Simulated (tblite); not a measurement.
Geometry relaxation, with input and output: CH$_{8}$FNSi$_{2}$ (part 1 of 3)

The run: geometry relaxation of CH$_{8}$FNSi$_{2}$. Method and program: GFN1-xTB, R-SCC (tblite 0.8.0).

The geometry comes from this level: PBE0-D4/def2-TZVP.

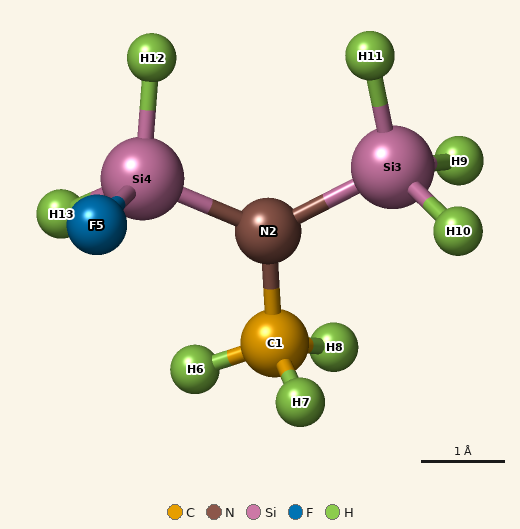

*The input geometry (ball-and-stick view, seen at a tilt; atoms are numbered from 1 in the order of the input).*

**Input file (calc.py)**
```python
"""GFN1-xTB geometry optimisation"""
import json
import numpy as np
from tblite.interface import Calculator
from tblite.interface import symbols_to_numbers
from scipy.optimize import minimize

symbols = list(map(str, np.loadtxt("input.xyz", skiprows=2, usecols=0, dtype=str, ndmin=1)))
numbers = np.array(symbols_to_numbers(symbols))
positions = np.loadtxt("input.xyz", skiprows=2, usecols=(1, 2, 3), ndmin=2) / 0.5291772

xtb = Calculator("GFN1-xTB", numbers, positions, charge=0, uhf=0)
xtb.set("verbosity", 0)
xtb.set("accuracy", 0.01)
last, frames, energies, grads = [None], [], [], []

def fun(x):
    xtb.update(x.reshape(-1, 3))
    last[0] = xtb.singlepoint(last[0])
    return float(last[0].get('energy')), last[0].get('gradient').ravel()

def show(x):
    e, g = fun(x)
    frames.append(x.reshape(-1, 3).tolist())
    energies.append(e)
    grads.append(g.reshape(-1, 3).tolist())
    print(f"{len(energies) - 1:4d} {e:16.9f} {np.abs(g).max():12.3e} {np.linalg.norm(g):12.3e}")

print("step      energy/Eh       max grad     grad norm")
show(positions.ravel())
opt = minimize(fun, positions.ravel(), jac=True, method="BFGS", callback=show, options={"gtol": 3e-05, "maxiter": 500})
print("converged:", opt.success, "-", opt.message)
fun(opt.x)
wfn = last[0]
final = opt.x.reshape(-1, 3)
print("final geometry (angstrom)")
for s, p in zip(symbols, final * 0.529177210903):
    print(f"{s:<2} {p[0]:12.6f} {p[1]:12.6f} {p[2]:12.6f}")
print(f"Total energy: {wfn.get('energy') * 27.211386:.8f} eV")
eps = np.atleast_2d(wfn.get("orbital-energies")) * 27.211386
occ = np.atleast_2d(wfn.get("orbital-occupations"))
filled = occ.sum(axis=0) if eps.shape[0] == 1 else occ[0]
homo = np.nonzero(filled > 0.5)[0].max()
print("  MO   occupation   energy/eV")
for i in range(max(0, homo - 4), min(eps.shape[1], homo + 5)):
    print(f"{i + 1:4d} {filled[i]:10.4f} {eps[0, i]:12.4f}")
mu = wfn.get("dipole") * 2.541746
print(f"dipole: {np.linalg.norm(mu):.4f} D, components " + " ".join(f"{c:.4f}" for c in mu))
q = wfn.get("charges")
print("Charges:", " ".join(f"{s}{i + 1}={c:+.4f}" for i, (s, c) in enumerate(zip(symbols, q))))
out = {k: np.asarray(wfn.get(k)).tolist() for k in ("energy", "gradient", "charges", "dipole", "orbital-energies", "orbital-occupations")}
out.update(symbols=symbols, positions=(positions * 0.529177210903).tolist(), final=final.tolist(), frames=frames, step_energies=energies, grads=grads, success=bool(opt.success))
json.dump(out, open("results.json", "w"))
```

**File input.xyz**
```
13
start geometry
C     -1.065200     0.204800     1.065700
N     -0.094300    -0.035100    -0.004000
Si     1.206900    -1.114000     0.382300
Si    -0.210600     0.870200    -1.444100
F      0.355200     2.361800    -1.285100
H     -1.955800     0.703200     0.674000
H     -0.651600     0.833500     1.860900
H     -1.390800    -0.739600     1.513600
H      0.656400    -2.444200     0.761500
H      1.996600    -0.611200     1.540300
H      2.082100    -1.233800    -0.808400
H      0.597000     0.213700    -2.493500
H     -1.640600     1.029600    -1.798200
```

Hardware: 1 thread of Intel Xeon @ 2.50GHz (Skylake/Cascade Lake), 189 GiB of memory available, shared host.

Command:
```bash
python calc.py
```

**What the program printed**
```
step      energy/Eh       max grad     grad norm
   0    -18.615342216    3.103e-02    5.504e-02
   1    -18.617749210    1.728e-02    3.351e-02
   2    -18.619376352    3.527e-03    1.032e-02
   3    -18.619485428    2.547e-03    7.727e-03
   4    -18.619587210    2.121e-03    5.383e-03
   5    -18.619631511    1.924e-03    5.250e-03
   6    -18.619691276    1.808e-03    5.759e-03
   7    -18.619752318    2.477e-03    5.930e-03
   8    -18.619814733    2.627e-03    5.341e-03
   9    -18.619859817    1.652e-03    4.582e-03
  10    -18.619894304    1.456e-03    4.006e-03
  11    -18.619920127    1.546e-03    3.305e-03
  12    -18.619936021    1.035e-03    2.406e-03
  13    -18.619944170    7.618e-04    1.879e-03
  14    -18.619950114    5.869e-04    1.906e-03
  15    -18.619958195    8.026e-04    2.351e-03
  16    -18.619970747    1.005e-03    2.957e-03
  17    -18.619988365    1.256e-03    3.290e-03
  18    -18.620005299    1.326e-03    3.008e-03
  19    -18.620019827    1.024e-03    2.658e-03
  20    -18.620032662    1.074e-03    2.722e-03
  21    -18.620046992    1.224e-03    2.957e-03
  22    -18.620062420    1.236e-03    2.939e-03
  23    -18.620076631    1.199e-03    2.691e-03
  24    -18.620089409    9.345e-04    2.661e-03
  25    -18.620103269    1.017e-03    2.909e-03
  26    -18.620119375    1.113e-03    3.054e-03
  27    -18.620134801    8.985e-04    2.779e-03
  28    -18.620146943    1.069e-03    2.401e-03
  29    -18.620156786    1.130e-03    2.252e-03
  30    -18.620165558    7.613e-04    2.087e-03
  31    -18.620172144    5.669e-04    1.636e-03
  32    -18.620175918    4.274e-04    1.265e-03
  33    -18.620178657    4.890e-04    1.329e-03
  34    -18.620182893    8.813e-04    1.788e-03
  35    -18.620189918    1.301e-03    2.381e-03
  36    -18.620201319    1.567e-03    2.834e-03
  37    -18.620216955    1.410e-03    2.729e-03
  38    -18.620225526    7.899e-04    1.962e-03
  39    -18.620231222    5.110e-04    1.491e-03
  40    -18.620235263    5.801e-04    1.699e-03
  41    -18.620241769    9.606e-04    2.214e-03
  42    -18.620252368    1.387e-03    2.783e-03
  43    -18.620268997    1.653e-03    3.244e-03
  44    -18.620291428    1.556e-03    3.553e-03
  45    -18.620315094    1.478e-03    3.830e-03
  46    -18.620351782    2.123e-03    4.660e-03
  47    -18.620406445    2.726e-03    5.992e-03
  48    -18.620476293    3.251e-03    6.641e-03
  49    -18.620535498    2.401e-03    4.985e-03
  50    -18.620555533    1.851e-03    4.267e-03
  51    -18.620578034    9.376e-04    2.348e-03
  52    -18.620586125    7.641e-04    2.057e-03
  53    -18.620596471    9.148e-04    1.936e-03
  54    -18.620605047    8.888e-04    1.901e-03
  55    -18.620616093    6.589e-04    1.865e-03
  56    -18.620624270    7.168e-04    1.916e-03
  57    -18.620633057    7.398e-04    2.070e-03
  58    -18.620643500    8.148e-04    2.169e-03
  59    -18.620654847    7.816e-04    1.957e-03
  60    -18.620662306    5.435e-04    1.522e-03
  61    -18.620666103    4.666e-04    1.346e-03
  62    -18.620669858    5.357e-04    1.497e-03
  63    -18.620675807    8.215e-04    1.875e-03
  64    -18.620684845    1.041e-03    2.304e-03
  65    -18.620694715    9.793e-04    2.149e-03
  66    -18.620700524    6.113e-04    1.541e-03
  67    -18.620703597    4.367e-04    1.123e-03
  68    -18.620705551    3.480e-04    1.118e-03
  69    -18.620708608    5.442e-04    1.244e-03
  70    -18.620713056    6.149e-04    1.360e-03
  71    -18.620717174    4.031e-04    1.204e-03
  72    -18.620719993    4.619e-04    9.460e-04
  73    -18.620721591    4.298e-04    8.873e-04
  74    -18.620723188    4.774e-04    9.359e-04
  75    -18.620725397    5.641e-04    9.668e-04
  76    -18.620727699    4.345e-04    7.967e-04
  77    -18.620728987    1.734e-04    4.696e-04
  78    -18.620729361    1.167e-04    3.112e-04
  79    -18.620729510    8.677e-05    2.933e-04
  80    -18.620729733    1.072e-04    3.363e-04
  81    -18.620730099    1.513e-04    4.301e-04
  82    -18.620730690    1.849e-04    5.332e-04
  83    -18.620731526    2.087e-04    5.763e-04
  84    -18.620732064    1.814e-04    4.673e-04
  85    -18.620732412    1.395e-04    3.664e-04
  86    -18.620732671    1.738e-04    3.961e-04
  87    -18.620733088    2.168e-04    5.420e-04
  88    -18.620733800    3.225e-04    7.430e-04
  89    -18.620735032    4.407e-04    9.577e-04
  90    -18.620737083    5.362e-04    1.141e-03
  91    -18.620739974    5.284e-04    1.151e-03
  92    -18.620741641    3.309e-04    8.244e-04
  93    -18.620742546    2.014e-04    4.852e-04
  94    -18.620742964    1.485e-04    4.596e-04
  95    -18.620743381    2.075e-04    5.484e-04
  96    -18.620744083    3.040e-04    6.744e-04
  97    -18.620745266    3.770e-04    8.011e-04
  98    -18.620747112    3.933e-04    8.797e-04
  99    -18.620749024    3.154e-04    8.074e-04
 100    -18.620750099    2.466e-04    6.462e-04
 101    -18.620751025    2.438e-04    5.959e-04
 102    -18.620751704    2.531e-04    6.522e-04
 103    -18.620752812    3.077e-04    7.393e-04
 104    -18.620754634    3.617e-04    8.395e-04
 105    -18.620757428    3.251e-04    9.112e-04
 106    -18.620760462    4.206e-04    1.215e-03
 107    -18.620762232    5.247e-04    1.194e-03
 108    -18.620764854    3.972e-04    1.221e-03
 109    -18.620768714    7.220e-04    1.475e-03
 110    -18.620774414    7.622e-04    1.515e-03
 111    -18.620782186    8.289e-04    1.668e-03
 112    -18.620790560    6.156e-04    1.738e-03
 113    -18.620796479    5.887e-04    1.566e-03
 114    -18.620801932    8.335e-04    2.145e-03
 115    -18.620807348    7.273e-04    1.796e-03
 116    -18.620815595    7.339e-04    2.047e-03
 117    -18.620825624    9.779e-04    2.536e-03
 118    -18.620834448    5.391e-04    1.314e-03
 119    -18.620840316    4.811e-04    1.362e-03
 120    -18.620845454    4.598e-04    1.026e-03
 121    -18.620846967    2.186e-04    5.675e-04
 122    -18.620848144    3.176e-04    7.832e-04
 123    -18.620848954    2.990e-04    6.654e-04
 124    -18.620850285    2.949e-04    6.647e-04
 125    -18.620852364    3.817e-04    8.274e-04
 126    -18.620854948    4.215e-04    9.568e-04
 127    -18.620856823    3.511e-04    8.034e-04
 128    -18.620857399    3.033e-04    7.450e-04
 129    -18.620858115    1.958e-04    4.147e-04
 130    -18.620858388    1.716e-04    3.808e-04
 131    -18.620858761    1.590e-04    4.343e-04
 132    -18.620859226    2.149e-04    4.870e-04
 133    -18.620859933    2.125e-04    5.422e-04
 134    -18.620860693    1.471e-04    4.546e-04
 135    -18.620861139    1.508e-04    3.209e-04
 136    -18.620861413    1.611e-04    2.990e-04
 137    -18.620861605    1.539e-04    3.220e-04
 138    -18.620861851    1.493e-04    3.649e-04
 139    -18.620862254    1.364e-04    3.663e-04
 140    -18.620862879    1.298e-04    3.002e-04
 141    -18.620863540    1.387e-04    3.550e-04
 142    -18.620863760    1.703e-04    4.283e-04
 143    -18.620864139    1.432e-04    3.704e-04
 144    -18.620864764    1.228e-04    3.836e-04
 145    -18.620865724    1.577e-04    4.399e-04
 146    -18.620866574    1.689e-04    4.529e-04
 147    -18.620866946    2.413e-04    5.350e-04
 148    -18.620867054    1.694e-04    3.771e-04
 149    -18.620867239    1.846e-04    3.830e-04
 150    -18.620867545    2.085e-04    4.167e-04
 151    -18.620868015    2.022e-04    5.187e-04
 152    -18.620868594    2.132e-04    6.015e-04
 153    -18.620869161    2.003e-04    5.849e-04
 154    -18.620869645    1.363e-04    4.202e-04
 155    -18.620870140    1.466e-04    3.648e-04
 156    -18.620870337    1.529e-04    3.840e-04
 157    -18.620870698    1.568e-04    4.244e-04
 158    -18.620871361    1.588e-04    4.905e-04
 159    -18.620872542    2.058e-04    5.947e-04
 160    -18.620874496    2.758e-04    7.515e-04
 161    -18.620877136    3.314e-04    8.913e-04
 162    -18.620878663    2.847e-04    7.521e-04
 163    -18.620879948    1.607e-04    3.357e-04
 164    -18.620880215    6.580e-05    1.283e-04
 165    -18.620880260    5.377e-05    9.198e-05
 166    -18.620880268    1.388e-05    3.358e-05
converged: True - Optimization terminated successfully.
final geometry (angstrom)
C     -0.953464     0.308278     1.081447
N      0.018066    -0.019312    -0.025644
Si     1.137557    -1.300774     0.382279
Si    -0.210973     0.935163    -1.484457
F     -0.178843     2.486665    -1.139263
H     -1.978046     0.312156     0.702389
H     -0.727388     1.289696     1.501928
H     -0.886197    -0.436416     1.880719
H      0.403514    -2.524184     0.656689
H      1.893523    -0.938677     1.567809
H      2.018765    -1.482281    -0.752127
H      0.882976     0.679599    -2.383967
H     -1.534191     0.728987    -2.022801
Total energy: -506.69996064 eV
  MO   occupation   energy/eV
  12     2.0000     -12.5752
  13     2.0000     -12.4830
  14     2.0000     -12.3879
  15     2.0000     -12.0405
  16     2.0000     -11.0383
  17     0.0000      -5.2356
  18     0.0000      -4.6178
  19     0.0000      -4.2776
  20     0.0000      -4.0146
dipole: 1.3841 D, components -1.0263 -0.6401 0.6729
Charges: C1=+0.0751 N2=-0.3594 Si3=+0.3038 Si4=+0.4456 F5=-0.2335 H6=+0.0290 H7=+0.0351 H8=+0.0297 H9=-0.0790 H10=-0.0761 H11=-0.0696 H12=-0.0455 H13=-0.0552
```

**Trajectory as extended XYZ (Å, eV, eV/Å), 37 of the 167 frames kept, from step=0 to step=166**
```
13
Properties=species:S:1:pos:R:3:forces:R:3 step=0 energy=-506.54927
C    -1.0652    0.2048    1.0657   -0.7677   0.1364   0.8005
N    -0.0943   -0.0351   -0.0040    0.5535  -0.5162   0.1783
Si    1.2069   -1.1140    0.3823    0.7872  -0.6901   0.3025
Si   -0.2106    0.8702   -1.4441   -0.3192   0.6631  -1.5958
F     0.3552    2.3618   -1.2851   -0.1510  -0.2887  -0.1007
H    -1.9558    0.7032    0.6740   -0.0355   0.0484  -0.0050
H    -0.6516    0.8335    1.8609    0.0358  -0.0248  -0.0495
H    -1.3908   -0.7396    1.5136    0.0284  -0.0210   0.0306
H     0.6564   -2.4442    0.7615    0.1990   0.4926  -0.1547
H     1.9966   -0.6112    1.5403   -0.3031  -0.1871  -0.4394
H     2.0821   -1.2338   -0.8084   -0.3271   0.0183   0.4765
H     0.5970    0.2137   -2.4935   -0.3102   0.3571   0.4253
H    -1.6406    1.0296   -1.7982    0.6099   0.0121   0.1314
13
Properties=species:S:1:pos:R:3:forces:R:3 step=5 energy=-506.66598
C    -1.0805    0.2051    1.0817   -0.0156  -0.0109   0.0290
N    -0.0733   -0.0476   -0.0069   -0.0021  -0.0258   0.0539
Si    1.2336   -1.1396    0.3955   -0.0650   0.0405   0.0045
Si   -0.2225    0.8812   -1.4854    0.0117   0.0174   0.0362
F     0.3468    2.3556   -1.2968   -0.0591   0.0023  -0.0989
H    -1.9633    0.7085    0.6741    0.0645  -0.0379   0.0377
H    -0.6500    0.8359    1.8651   -0.0295  -0.0501  -0.0495
H    -1.3954   -0.7458    1.5233    0.0049   0.0662   0.0052
H     0.6683   -2.4253    0.7551    0.0182  -0.0633   0.0158
H     1.9859   -0.6221    1.5218    0.0405  -0.0216   0.0363
H     2.0686   -1.2365   -0.7826    0.0366  -0.0540   0.0349
H     0.5864    0.2338   -2.4827    0.0185   0.0766  -0.0669
H    -1.6193    1.0357   -1.7972   -0.0237   0.0608  -0.0381
13
Properties=species:S:1:pos:R:3:forces:R:3 step=9 energy=-506.67220
C    -1.0791    0.2006    1.0829   -0.0143   0.0206   0.0285
N    -0.0711   -0.0503   -0.0031   -0.0621   0.0283  -0.0299
Si    1.2289   -1.1413    0.4026    0.0493  -0.0568   0.0284
Si   -0.2248    0.8793   -1.4823   -0.0301   0.0241  -0.0850
F     0.3315    2.3602   -1.3242   -0.0050   0.0658  -0.0105
H    -1.9584    0.7055    0.6798   -0.0403   0.0110  -0.0426
H    -0.6529    0.8307    1.8630    0.0547   0.0419   0.0567
H    -1.3995   -0.7410    1.5326    0.0067  -0.0605  -0.0027
H     0.6773   -2.4338    0.7570   -0.0221  -0.0547   0.0320
H     1.9920   -0.6316    1.5243    0.0200   0.0015   0.0615
H     2.0728   -1.2507   -0.7651    0.0484  -0.0284  -0.0351
H     0.5877    0.2590   -2.4961    0.0025   0.0170  -0.0094
H    -1.6191    1.0524   -1.8063   -0.0077  -0.0099   0.0079
13
Properties=species:S:1:pos:R:3:forces:R:3 step=14 energy=-506.67465
C    -1.0797    0.2015    1.0862    0.0131   0.0020  -0.0132
N    -0.0730   -0.0503   -0.0062    0.0159  -0.0018   0.0089
Si    1.2302   -1.1464    0.4071   -0.0038  -0.0026  -0.0031
Si   -0.2277    0.8836   -1.4878   -0.0009   0.0220  -0.0067
F     0.3235    2.3692   -1.3366   -0.0162   0.0162   0.0049
H    -1.9606    0.7050    0.6786    0.0217  -0.0130   0.0202
H    -0.6484    0.8325    1.8674   -0.0064  -0.0187  -0.0286
H    -1.3989   -0.7443    1.5347    0.0302   0.0284  -0.0290
H     0.6780   -2.4429    0.7623   -0.0064   0.0167   0.0140
H     1.9953   -0.6362    1.5327   -0.0295  -0.0175   0.0004
H     2.0799   -1.2604   -0.7609    0.0001  -0.0150   0.0180
H     0.5890    0.2706   -2.5033   -0.0069   0.0047   0.0066
H    -1.6223    1.0571   -1.8093   -0.0108  -0.0214   0.0077
13
Properties=species:S:1:pos:R:3:forces:R:3 step=18 energy=-506.67616
C    -1.0720    0.2034    1.0807    0.0120  -0.0169  -0.0057
N    -0.0651   -0.0491   -0.0135   -0.0413   0.0682   0.0146
Si    1.2291   -1.1515    0.4089   -0.0038  -0.0044   0.0180
Si   -0.2300    0.8945   -1.4902   -0.0274  -0.0375  -0.0284
F     0.3106    2.3843   -1.3433   -0.0275  -0.0080   0.0135
H    -1.9594    0.7026    0.6826    0.0454   0.0047  -0.0266
H    -0.6437    0.8310    1.8651    0.0231   0.0066  -0.0305
H    -1.3875   -0.7427    1.5268    0.0135  -0.0325   0.0026
H     0.6747   -2.4439    0.7730   -0.0296   0.0046  -0.0065
H     1.9858   -0.6466    1.5411   -0.0093   0.0089   0.0074
H     2.0860   -1.2744   -0.7511    0.0071  -0.0114  -0.0029
H     0.5879    0.2804   -2.5067   -0.0186   0.0313   0.0219
H    -1.6311    1.0508   -1.8082    0.0564  -0.0133   0.0225
13
Properties=species:S:1:pos:R:3:forces:R:3 step=23 energy=-506.67810
C    -1.0609    0.2020    1.0749   -0.0019   0.0089   0.0198
N    -0.0563   -0.0376   -0.0209    0.0357  -0.0617   0.0249
Si    1.2239   -1.1549    0.4123    0.0165  -0.0045   0.0050
Si   -0.2351    0.9016   -1.4944    0.0203   0.0029   0.0129
F     0.2866    2.3979   -1.3470   -0.0193   0.0023   0.0122
H    -1.9486    0.7017    0.6794    0.0073  -0.0077  -0.0162
H    -0.6311    0.8317    1.8562    0.0097  -0.0034   0.0122
H    -1.3697   -0.7492    1.5177    0.0094   0.0173   0.0006
H     0.6608   -2.4428    0.7831   -0.0419   0.0204  -0.0316
H     1.9715   -0.6555    1.5534   -0.0019   0.0221  -0.0027
H     2.0933   -1.2935   -0.7387   -0.0179   0.0029   0.0180
H     0.5849    0.2978   -2.5083    0.0376  -0.0024  -0.0412
H    -1.6340    1.0396   -1.8025   -0.0537   0.0028  -0.0138
```

Time and hardware: the tblite run behind this (13 atoms in its input) took 6.6 s of wall time on one thread of Intel Xeon at 2.5 GHz (Skylake/Cascade Lake). The machine was shared, so the time is rough.
